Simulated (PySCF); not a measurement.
# C₄H₉Si₂ (SMILES C=C/C([SiH3])=C/[SiH2]) (doublet): what the fields show

```json
{"atom": "C", "x (Å)": "-0.6689", "y (Å)": "-0.5304", "z (Å)": "2.4499"}
{"atom": "C", "x (Å)": "-0.9879", "y (Å)": "0.0739", "z (Å)": "1.2983"}
{"atom": "C", "x (Å)": "-0.2063", "y (Å)": "0.0802", "z (Å)": "0.0953"}
{"atom": "Si", "x (Å)": "1.4291", "y (Å)": "-0.8414", "z (Å)": "0.0809"}
{"atom": "C", "x (Å)": "-0.7178", "y (Å)": "0.7731", "z (Å)": "-0.9907"}
{"atom": "Si", "x (Å)": "-0.0828", "y (Å)": "1.0356", "z (Å)": "-2.6567"}
{"atom": "H", "x (Å)": "0.2447", "y (Å)": "-1.0863", "z (Å)": "2.5703"}
{"atom": "H", "x (Å)": "-1.3178", "y (Å)": "-0.4820", "z (Å)": "3.3078"}
{"atom": "H", "x (Å)": "-1.9285", "y (Å)": "0.6171", "z (Å)": "1.2547"}
{"atom": "H", "x (Å)": "2.3373", "y (Å)": "-0.3271", "z (Å)": "1.1145"}
{"atom": "H", "x (Å)": "1.2249", "y (Å)": "-2.2799", "z (Å)": "0.3008"}
{"atom": "H", "x (Å)": "2.0908", "y (Å)": "-0.6741", "z (Å)": "-1.2183"}
{"atom": "H", "x (Å)": "-1.6822", "y (Å)": "1.2564", "z (Å)": "-0.8228"}
{"atom": "H", "x (Å)": "-0.8863", "y (Å)": "1.8484", "z (Å)": "-3.5590"}
{"atom": "H", "x (Å)": "1.1475", "y (Å)": "0.5444", "z (Å)": "-3.2468"}
```

Geometry: GFN2-xTB.

Method: UKS B3LYP, pcH-1 on C H Si, non-relativistic, mean-field spin-orbit, GIAO in PySCF 2.14.0, density-fitted response routines.

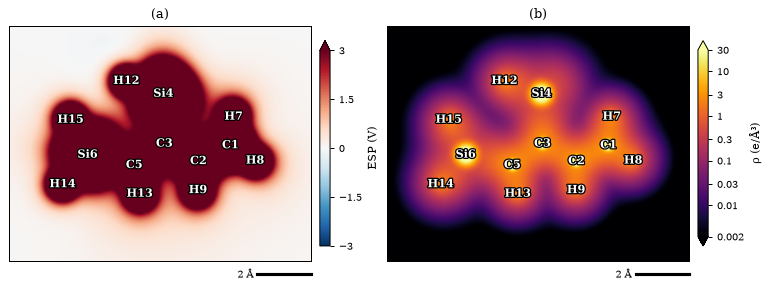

Figure 1. (a) molecular electrostatic potential; (b) electron density on the plane of atoms C2, C3 and Si4.

### What does the map show?

- Atoms in the plane: C, Si and H.
- C–C (1.34 Å): ρ is about 2.3 e/Å³ halfway.
- C–Si (1.80 Å): ρ at the midpoint is about 1 e/Å³.
- C–H (1.08 Å): ρ at the midpoint is about 2 e/Å³.
- C–C (1.39 Å): the density is about 2.1 e/Å³ at the midpoint.
- C–C (1.43 Å): ρ at the midpoint is about 1.9 e/Å³.
- The potential has no marked negative region in this plane.

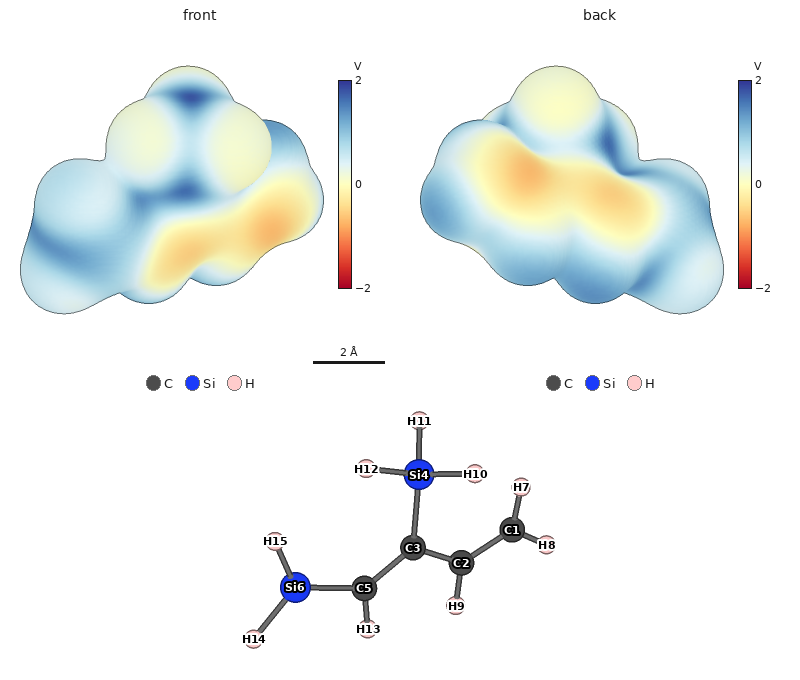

Figure 2. The electrostatic potential painted on the density surface at 0.004 e/bohr³, seen from the front and from behind; red is negative and blue positive. The bare structure is drawn below in the same view.

### Which sites attract a positive test charge, and which a negative one?

A positive charge is drawn to the negative regions and a negative charge to the positive ones. The most negative region (about −0.7 V, or −16 kcal/mol for a unit charge) lies over the π face of C1 and C2, the most positive (about +1.6 V, or +37 kcal/mol for a unit charge) over Si4.

Run time: the PySCF run behind this (15 atoms in its input) needed 72 s on one thread of Arm Neoverse V1, with a peak memory of 0.96 GiB. The host was shared with other jobs, which can slow a run.
